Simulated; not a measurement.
# Lattice vibrations of Y₂C along high-symmetry lines

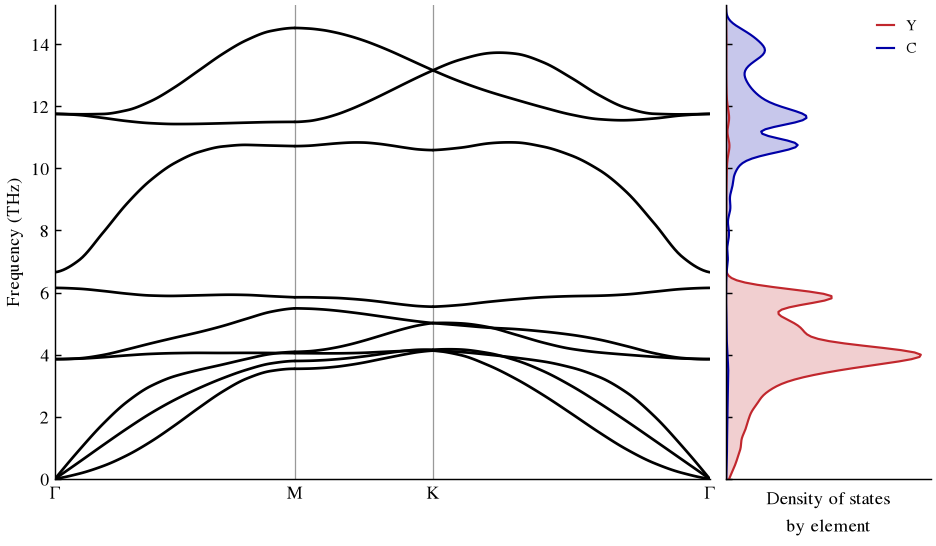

A single layer of Y₂C with a hexagonal cell, 2.7 Å from its lowest to its highest nuclei, a = 3.549 Å in the plane. The phonons were computed with PBE from force constants that density-functional perturbation theory gave on 6 × 6 × 1 wavevectors (a plane-wave cutoff of 420 eV and 18 × 18 × 1 k-points). The density of states is smoothed a little.

The primitive cell holds three atoms, which makes nine branches: three acoustic ones and six optical ones. In the lowest 30 % of the frequency range Y has 98 % of the density of states, in the highest quarter C has 97 %. Half of the modes lie below 4.92 THz, and the density of states is highest near 3.99 THz. At 300 K the thermal energy kT corresponds to 6.25 THz; the harmonic heat capacity then reaches 89 % of the classical 3R per mole of atoms. The zero-point energy comes to 41 meV per atom.

Run time: 11 min on 8 threads of Arm Neoverse V2, shared host (DFPT phonons, PBE, Y2C, 3 atoms, k-mesh 18×18×1, cutoff 420 eV, q-mesh 6×6×1).
